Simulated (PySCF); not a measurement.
# C4H8OSi2: runs on many settings, part 2 of 2

PySCF 2.14.0. Atoms count from 0.

**6. J couplings: PBE0/STO-3G**

What the job is given:

```
{"job": {"kind": "j", "xc": "PBE0", "basis": "STO-3G", "scf": {"conv": 1e-08}}, "charge": 0, "multiplicity": 1}
Si     2.886126    -0.470139     0.048235
O      1.520021     0.169967    -0.541585
Si    -0.012708     0.653863    -0.742357
C     -1.276181    -0.731299    -0.975842
C     -2.198173    -0.649224    -0.011021
C     -2.003369     0.400165     0.984911
C     -0.923221     1.172894     0.830027
H      2.565196    -1.307399     1.202749
H      3.727821     0.664992     0.421814
H      3.452174    -1.247814    -1.051730
H      0.045822     1.653324    -1.805439
H     -1.330838    -1.468311    -1.759331
H     -3.051385    -1.308480     0.074089
H     -2.714376     0.499729     1.793752
H     -0.691324     1.975723     1.509817
```

With the program's defaults for keys left out, this is: PBE0/STO-3G indirect spin-spin coupling, non-relativistic, gas phase.

The program printed:

```text
final grid: 122872 points
cycle   1  E = -801.1619913351  dE =  8.807e-01  |g| = 6.482e-01  |ddm| = 5.024e+00
cycle   2  E = -800.9092336701  dE =  2.528e-01  |g| = 1.220e+00  |ddm| = 2.481e+00
cycle   3  E = -801.3101870972  dE = -4.010e-01  |g| = 1.083e-01  |ddm| = 1.649e+00
cycle   4  E = -801.3140995676  dE = -3.912e-03  |g| = 3.697e-02  |ddm| = 2.296e-01
cycle   5  E = -801.3143807804  dE = -2.812e-04  |g| = 2.489e-02  |ddm| = 7.331e-02
cycle   6  E = -801.3145667741  dE = -1.860e-04  |g| = 1.044e-03  |ddm| = 2.873e-02
cycle   7  E = -801.3145673023  dE = -5.283e-07  |g| = 3.795e-04  |ddm| = 2.739e-03
cycle   8  E = -801.3145673491  dE = -4.679e-08  |g| = 1.741e-04  |ddm| = 7.125e-04
cycle   9  E = -801.3145673580  dE = -8.910e-09  |g| = 6.129e-05  |ddm| = 2.808e-04
converged SCF energy = -801.3145673580

Indirect spin-spin couplings (Hz)
  i      j    bonds     total        FC       PSO       DSO        SD
  0 Si   1 O    1     -2.757     2.591    -5.435     0.077     0.010
  0 Si   2 Si   2      1.331     0.732     0.221    -0.057     0.435
  0 Si   3 C    3      0.393     0.343     0.009     0.024     0.017
  0 Si   6 C    3      0.588     0.550     0.010     0.019     0.010
  0 Si   7 H    1   -171.018  -171.375     0.855    -0.301    -0.196
  0 Si   8 H    1   -179.599  -179.913     0.806    -0.298    -0.194
  0 Si   9 H    1   -181.966  -182.274     0.800    -0.298    -0.194
  0 Si  10 H    3     -2.734    -3.028     0.083     0.259    -0.048
  0 Si  11 H    4      0.155    -0.004     0.055     0.102     0.002
  0 Si  12 H    5      0.183     0.013     0.021     0.148     0.000
  0 Si  13 H    5      0.228     0.060     0.021     0.145     0.002
  1 O    2 Si   1     -7.270    -1.354    -5.999     0.094    -0.012
  1 O    3 C    2     -0.981    -1.235     0.255    -0.001         -
  1 O    4 C    3     -0.634    -0.653    -0.007     0.027         -
  1 O    5 C    3     -0.641    -0.654    -0.015     0.027         -
  1 O    6 C    2     -0.054    -0.288     0.234    -0.000         -
  1 O    7 H    2     -0.584    -0.621    -0.063     0.100         -
  1 O    8 H    2     -7.303    -7.278    -0.099     0.074         -
  1 O    9 H    2     -9.117    -9.083    -0.103     0.069         -
  1 O   10 H    2    -14.464   -14.497    -0.010     0.043         -
  1 O   11 H    3      0.167     0.103     0.022     0.042         -
  1 O   14 H    3      0.093     0.033     0.016     0.044         -
  2 Si   3 C    1    -50.288   -50.637     1.287    -0.131    -0.808
  2 Si   4 C    2     -1.557    -1.698     0.173    -0.014    -0.018
  2 Si   5 C    2     -1.712    -1.849     0.170    -0.014    -0.019
  2 Si   6 C    1    -48.625   -48.953     1.284    -0.131    -0.824
  2 Si   7 H    3      1.659     1.364     0.189     0.126    -0.019
  2 Si   8 H    3     -0.904    -1.202     0.140     0.192    -0.035
  2 Si   9 H    3     -1.849    -2.147     0.125     0.213    -0.041
  2 Si  10 H    1   -201.570  -201.690     0.834    -0.478    -0.236
  2 Si  11 H    2     -3.058    -2.930    -0.028     0.150    -0.249
  2 Si  12 H    3    -10.550   -10.910    -0.074     0.300     0.135
  2 Si  13 H    3    -10.287   -10.649    -0.074     0.300     0.135
  2 Si  14 H    2     -3.137    -3.019    -0.022     0.149    -0.245
  3 C    4 C    1     55.888    63.574    -7.924     0.237         -
  3 C    5 C    2     -9.626    -9.760     0.134     0.000         -
  3 C    6 C    2     19.704    19.316     0.369     0.019         -
  3 C    8 H    4      1.718     1.938     0.031    -0.251         -
  3 C    9 H    4     -0.207    -0.194     0.035    -0.048         -
  3 C   10 H    2      8.584     8.687     0.093    -0.196         -
  3 C   11 H    1    129.279   129.434    -1.204     1.049         -
  3 C   12 H    2    -11.400    -9.304    -1.657    -0.439         -
  3 C   13 H    3      6.338     6.888    -0.048    -0.502         -
  3 C   14 H    3     -2.549    -2.309     0.206    -0.446         -
  4 C    5 C    1     45.083    46.790    -1.966     0.259         -
  4 C    6 C    2     -9.602    -9.736     0.133     0.000         -
  4 C    8 H    5     -0.239    -0.024    -0.000    -0.214         -
  4 C   10 H    3      2.951     3.352    -0.077    -0.324         -
  4 C   11 H    2    -10.237    -8.184    -1.662    -0.392         -
  4 C   12 H    1    130.593   130.041    -0.497     1.049         -
  4 C   13 H    2     -2.902    -2.368    -0.301    -0.233         -
  4 C   14 H    3     10.947    11.432     0.001    -0.486         -
  5 C    6 C    1     55.860    63.548    -7.926     0.238         -
  5 C    9 H    5     -0.217    -0.009     0.000    -0.209         -
  5 C   10 H    3      3.002     3.403    -0.077    -0.324         -
  5 C   11 H    3     10.929    11.413     0.002    -0.486         -
  5 C   12 H    2     -2.892    -2.357    -0.301    -0.234         -
  5 C   13 H    1    130.545   129.995    -0.498     1.049         -
  5 C   14 H    2    -10.251    -8.198    -1.663    -0.390         -
  6 C    7 H    4      0.216     0.133     0.027     0.056         -
  6 C    8 H    4     -0.177    -0.169     0.034    -0.043         -
  6 C    9 H    4      1.583     1.800     0.032    -0.249         -
  6 C   10 H    2      8.217     8.318     0.093    -0.194         -
  6 C   11 H    3     -2.537    -2.298     0.207    -0.446         -
  6 C   12 H    3      6.348     6.898    -0.049    -0.502         -
  6 C   13 H    2    -11.412    -9.315    -1.657    -0.440         -
  6 C   14 H    1    129.121   129.276    -1.205     1.051         -
  7 H    8 H    2     18.866    20.889     0.091    -2.114         -
  7 H    9 H    2     18.309    20.360     0.094    -2.145         -
  7 H   10 H    4      2.092     3.476     0.117    -1.501         -
  7 H   11 H    5     -0.205     0.039     0.031    -0.275         -
  7 H   12 H    6     -0.294    -0.024     0.054    -0.325         -
  7 H   13 H    6     -0.220     0.005     0.048    -0.272         -
  8 H    9 H    2     17.901    20.003     0.108    -2.210         -
  8 H   10 H    4     -1.219    -0.693     0.016    -0.542         -
  8 H   11 H    5     -1.004    -0.089     0.095    -1.009         -
  8 H   12 H    6     -0.512     0.260     0.100    -0.872         -
  8 H   13 H    6     -0.630    -0.055     0.075    -0.650         -
  9 H   10 H    4     -1.430    -0.748     0.032    -0.715         -
  9 H   12 H    6     -0.624    -0.067     0.073    -0.631         -
  9 H   13 H    6     -0.507     0.250     0.097    -0.854         -
  9 H   14 H    5     -1.026    -0.097     0.094    -1.023         -
 10 H   11 H    3     -1.129    -0.378     0.104    -0.856         -
 10 H   12 H    4      0.300     1.603     0.173    -1.475         -
 10 H   13 H    4      0.238     1.542     0.172    -1.476         -
 10 H   14 H    3     -1.091    -0.342     0.103    -0.852         -
 11 H   12 H    3      7.826     8.815    -0.342    -0.647         -
 11 H   13 H    4     -2.205    -0.573     0.241    -1.874         -
 11 H   14 H    4      1.081     2.711     0.307    -1.936         -
 12 H   13 H    3      2.667     3.000    -0.019    -0.314         -
 12 H   14 H    4     -2.196    -0.565     0.241    -1.872         -
 13 H   14 H    3      7.828     8.817    -0.343    -0.647         -
```

Wall time 7 s (1 thread of Arm Neoverse V1, shared host); peak memory 0.55 GiB.

It converged, yet the result is unsound: the state lies near a triplet instability (lowest triplet Hessian root 0.041 Eh), which can inflate the couplings, so they are set aside; the basis STO-3G is minimal. Its HOMO lies at -4.05 eV, against -6.71 eV in step 2 (PBE0/pcSseg-1), a different level, so the two don't compare directly.

**7. Side by side: NMR shifts**

Shifts (ppm) of some atoms, chosen among heavy atoms and hydrogens apart, means over like atoms, with basis size and wall time:

```tsv
run	C4	C3	H12	H10	H7	Si2	Si0	functions	time
PBE0/pcSseg-1	155.5	134.5	7.12	5.30	5.15	-21.0	-42.4	173	24 s
BHandHLYP/pcSseg-1 in chloroform	158.4	136.1	7.16	4.95	4.78	-25.0	-46.7	173	22 s
CAM-B3LYP/pcSseg-0	160.5	139.8	6.98	5.93	5.52	-29.3	-80.9	87	9.2 s
```

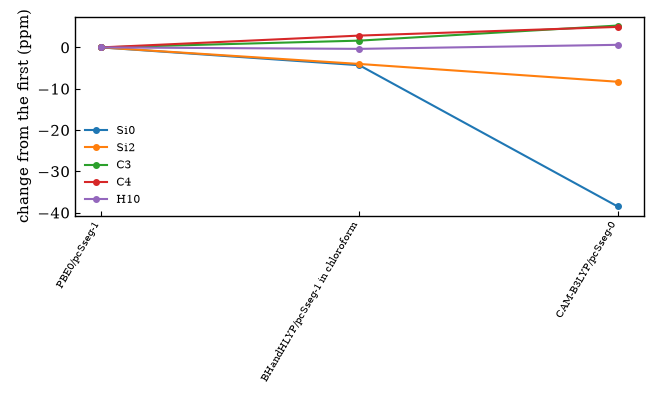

How five of the tabulated atoms move from run to run.

**8. Results**

This closing draws on all 2 parts.

| quantity | value |
| --- | --- |
| 13C shifts against TMS (PBE0/pcSseg-1, means over atoms taken as alike) | 155.5, 134.5 ppm |
| 1H shifts against TMS (PBE0/pcSseg-1, means over atoms taken as alike) | 7.12, 5.97, 5.30, 5.15 ppm |
| 29Si shifts against TMS (PBE0/pcSseg-1) | -21.0, -42.4 ppm |
| 17O shifts against H2O (PBE0/pcSseg-1) | 3.9 ppm |
| lowest singlet (PBE0/def2-SVPD) | 4.02 eV (308 nm), f = 0.038 |
| lowest triplet | 2.41 eV |
| range of the shift of Si0 | -80.9 to -42.4 ppm |
| property runs in this session | 5, of which 0 failed and 1 gave unsound results |

Single values in the summary come from the first sound run of each kind (PBE0/pcSseg-1; PBE0/def2-SVPD), which need not be the best level. The first singlet state (HOMO→LUMO 0.97) lies at 4.02 eV and is weak. The lowest triplet lies 1.62 eV below the lowest singlet (triplets in Tamm-Dancoff, singlets in full TDDFT). Among the atoms with a shift in every run: Across the 3 runs the shift of Si0 moves most, between -80.9 (CAM-B3LYP/pcSseg-0) and -42.4 ppm (PBE0/pcSseg-1). Each shift counts from a reference computed in the same medium, and that reference moves with the solvent too, so shifts and shieldings show the solvent's effect differently.
